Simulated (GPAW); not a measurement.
# TiPd: crystal density minus free atoms

TiPd (space group Pm3̄m, No. 221), with a = 3.175 Å. Plotted is the PBE density from GPAW (a 450 eV cutoff and 7 × 7 × 7 k-points) minus the superposed densities of free spherical atoms, in a plane that holds the shortest Pd–Ti distance. The cell and the atoms were relaxed with PBE first. Red marks more electrons than in the free atoms, blue fewer; grey discs hide the 0.65 Å about each nucleus in or near the plane. Values under −0.11 e/Å³, found near nuclei, share the last colour.

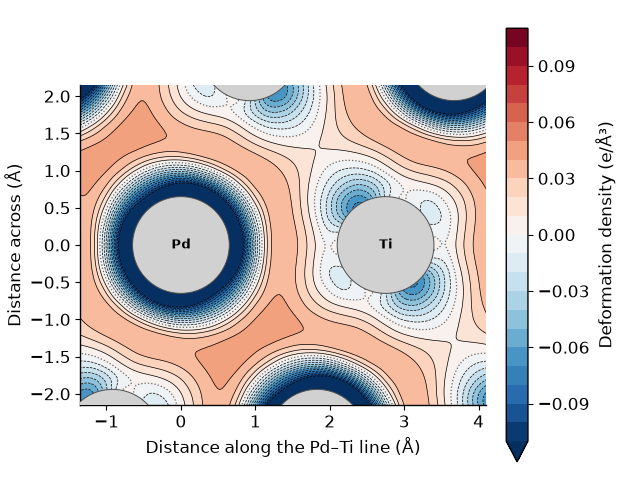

Pd and Ti are 2.75 Å apart, and the deformation density between them is highest about halfway, at 0.044 e/Å³. There is no strong ridge between the nuclei, as is usual for metals, whose bonding electrons are spread over the whole crystal. In the whole cell, more than half an ångström from the nuclei, the deformation density runs from −0.277 to 0.047 e/Å³. Whether TiPd takes this structure at room conditions isn't tested here.

Unless a measurement is named, the values are calculated.

Measured cost: 5 s on 4 MPI ranks of Arm Neoverse V2, shared host (GPAW, SCF and density, PBE, TiPd, 2 atoms, k-mesh 7×7×7, cutoff 450 eV).
